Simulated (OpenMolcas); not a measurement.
Multiconfigurational calculation for Pa⁴⁺ complex

- system: Pa⁴⁺ with 8 ligands (F; cube, 2.43 Å), neutralised by 8 outer point charges of +0.5 e, whose field is part of the energies.
- method: state-averaged SS-CASPT2, IPEA shift 0.25, imaginary shift 0.1 hartree, closed shells 6s 6p of the metal and the valence shells of the ligands correlated, active space 1 electron in the shell 5f, basis ANO-RCC-VDZP on the metal and ANO-RCC-VDZP on the ligands, DKH2 scalar Hamiltonian, spin-orbit coupling by RASSI with atomic mean-field integrals (OpenMolcas)

**The input**
```
&GATEWAY
Coord
9

Pa 0.0 0.0 0.0
F 1.402961 1.402961 1.402961
F 1.402961 1.402961 -1.402961
F 1.402961 -1.402961 1.402961
F 1.402961 -1.402961 -1.402961
F -1.402961 1.402961 1.402961
F -1.402961 1.402961 -1.402961
F -1.402961 -1.402961 1.402961
F -1.402961 -1.402961 -1.402961
Basis=Pa.ANO-RCC-VDZP,F.ANO-RCC-VDZP
Group=XYZ
NoMove
AngMom=0.0 0.0 0.0
AMFI
RICD
XField
4 Angstrom 0
3.250482 3.250482 3.250482 0.500000
3.250482 3.250482 -3.250482 0.500000
3.250482 -3.250482 3.250482 0.500000
3.250482 -3.250482 -3.250482 0.500000
&SEWARD
&RASSCF
FileOrb=start.orb
Symmetry=2
Spin=2
nActEl=1 0 0
Inactive=41 42
Ras2=0 7
CIRoot=7 7 1
SDav=7
CIMx=300
Iter=150 100
PrWF=0.3
OrbListing=Nothing
MaxOrb=0
LevShft=1.0
>>> COPY $Project.JobIph JOB001
&RASSI
NrOfJobIphs=1 7
1 2 3 4 5 6 7
IphNames
JOB001
EJob
SpinOrbit
DIPRint=1.0
SOCoupling=1000.0
Subsets=2
Property=9
'ANGMOM' 1 'ANGMOM' 2 'ANGMOM' 3 'MLTPL  1' 1 'MLTPL  1' 2 'MLTPL  1' 3
'AMFI' 1 'AMFI' 2 'AMFI' 3
SOProperty=3
'ANGMOM' 1 'ANGMOM' 2 'ANGMOM' 3
>>> COPY JOB001 $Project.JobIph
&CASPT2
Multistate=7 1 2 3 4 5 6 7
NoMult
Frozen=24 23
IPEA=0.25
Imaginary=0.1
MaxIter=60
WThr=0.0 0.3 0.05
PrWF=0.5
NoMix
```

The file start.orb holds starting orbitals from an earlier step. A driver script formed the levels outside the program, from RASSI's spin-orbit matrix and the CASPT2 energies (for multi-state variants, the effective Hamiltonian), averaged over the components of each term or state. The log and the time are those of the CASPT2 step.

Launched with:
```bash
OMP_NUM_THREADS=1 MOLCAS_MEM=2457 MOLCAS_PROJECT=a pymolcas a.inp > a.log  # once for each step of the input, in one work folder
```

**Log (extracts)**
```
--- CASPT2 ---
Orbital specifications:
      -----------------------

      Symmetry species                           1   2
                                                ag  au
      Frozen orbitals                           24  23
      Inactive orbitals                         17  19
      Active orbitals                            0   7
      Secondary orbitals                        57  49
      Deleted orbitals                           0   0
      Number of basis functions                 98  98
Type of calculation                        SS-CASPT2
      Fock operator                              state-specific
      IPEA shift                                 0.25
      Real shift                                 0.00
      Imaginary shift                            0.10
      The input orbitals will be transformed to quasi-canonical
Reference energy:      -27975.7594868629
      E2 (Non-variational):      -1.9698043324
      Shift correction:          -0.0016661575
      E2 (Variational):          -1.9714704899
      Total energy:          -27977.7309573528
      Residual norm:              0.0000006077
      Reference weight:           0.65658
      Contributions to the CASPT2 correlation energy
      Active & Virtual Only:          0.0000000000
      One Inactive Excited:          -0.0426839846
      Two Inactive Excited:          -1.9271203478
Reference energy:      -27975.7594868628
      E2 (Non-variational):      -1.9698123146
      Shift correction:          -0.0016657005
      E2 (Variational):          -1.9714780151
      Total energy:          -27977.7309648779
      Residual norm:              0.0000005691
      Reference weight:           0.65658
      Contributions to the CASPT2 correlation energy
      Active & Virtual Only:          0.0000000000
      One Inactive Excited:          -0.0426441533
      Two Inactive Excited:          -1.9271681614
::    CASPT2 Root  1     Total energy: -27977.73095735
::    CASPT2 Root  2     Total energy: -27977.73096488
::    CASPT2 Root  3     Total energy: -27977.73096522
::    CASPT2 Root  4     Total energy: -27977.73004293
::    CASPT2 Root  5     Total energy: -27977.73006920
::    CASPT2 Root  6     Total energy: -27977.73016402
::    CASPT2 Root  7     Total energy: -27977.70707020
```

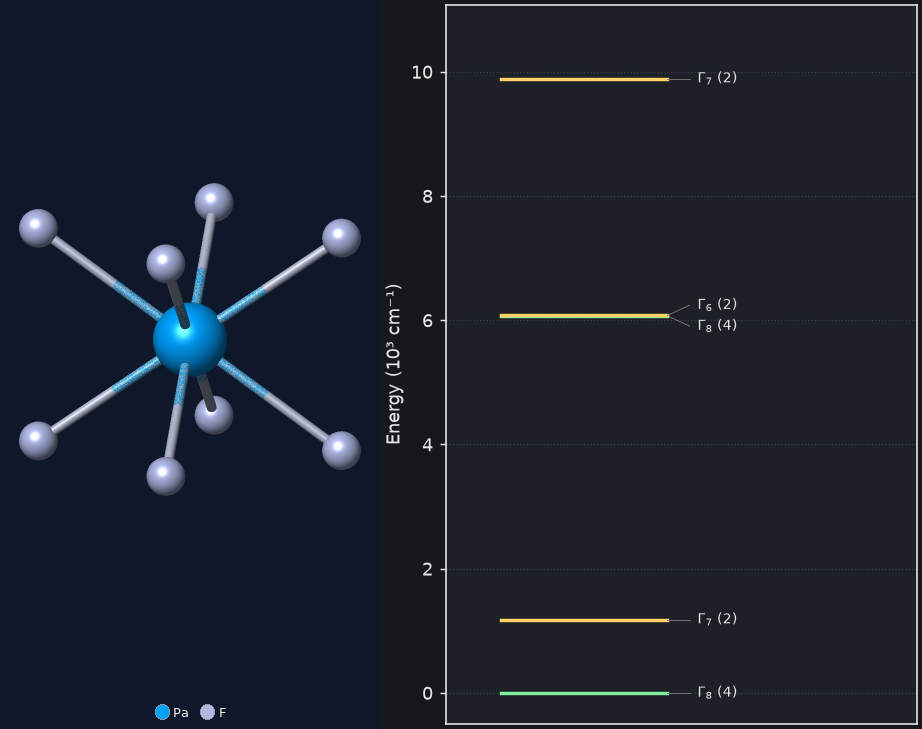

**Figure 1.** Pa⁴⁺ (5f) with 8 ligands, F⁻, at 2.43 Å (arrangement: cube, Oh), neutralised by outer point charges of +0.5 e, and its levels. Labels give the representation in O, Td, D4 or D3 as the site allows (double group for half-integer spin) where it could be assigned and, in brackets, the degeneracy; spin-free states, where drawn, share the zero of the spin-orbit levels. The ground level is Γ₈, 4-fold degenerate, 100 % from states of spin multiplicity 2, effective J = 2.51, with |mJ| = 1/2 the largest share (50 %). The next level lies at 1,180 cm⁻¹ (Γ₇). The lowest J multiplet spreads over 1,180 cm⁻¹.

**Summary**

- outcome: converged
- energy of the lowest spin-free term: −27977.73096 hartree
- energy of the lowest spin-orbit level: −27977.74624 hartree
- CASPT2 correlation energy: −1.9715 hartree
- largest spread among components of a term: 26.6 cm⁻¹
- lowest reference weight: 0.656
- hardware: 1 thread of Arm Neoverse V1, 24 GiB of memory available, shared host
- wall time: 69 s
- peak memory: 1.3 GiB

**Remarks**

Caveats: covalent bonds, ligand orbitals missing from the active space; distances are set from ionic radii, not optimised.
